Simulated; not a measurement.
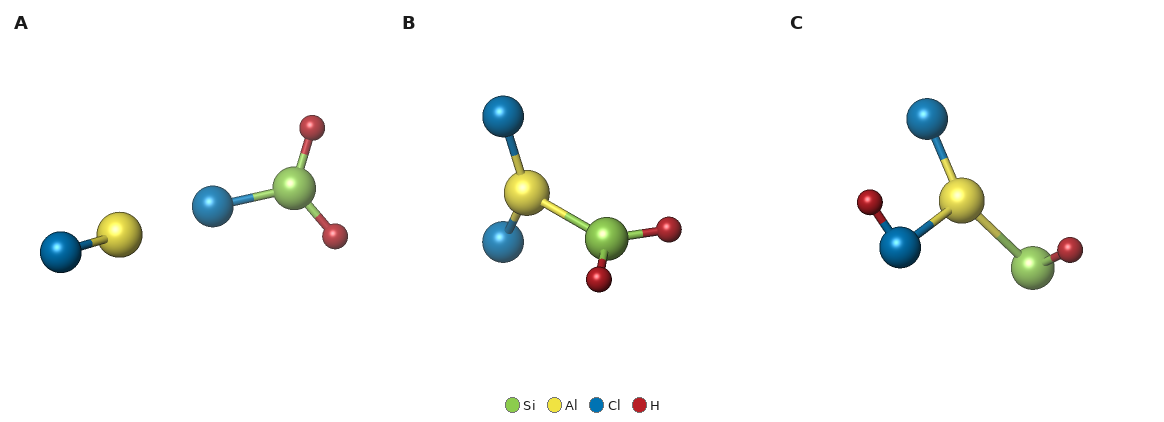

3 stationary structures of one formula. Charge +1, singlet. Geometries: PBE0-D4/def2-TZVP. Electronic energies: RHF-CCSD(T) (frozen core)/def2-TZVPP, without zero-point energy. No frequency run is at hand to confirm each as a minimum.

### Rank them by energy, lowest first.

B is lowest (C2v); A lies 155.8 kJ/mol above it, C lies 160.8 kJ/mol above it (C1).

Timing: 3 timed runs behind this (CCSD(T)/def2-TZVPP; inputs of 6 atoms) took 50 to 54 s of wall time each, on 2 threads of Arm Neoverse V1. The hosts were shared, and the program was a development build.
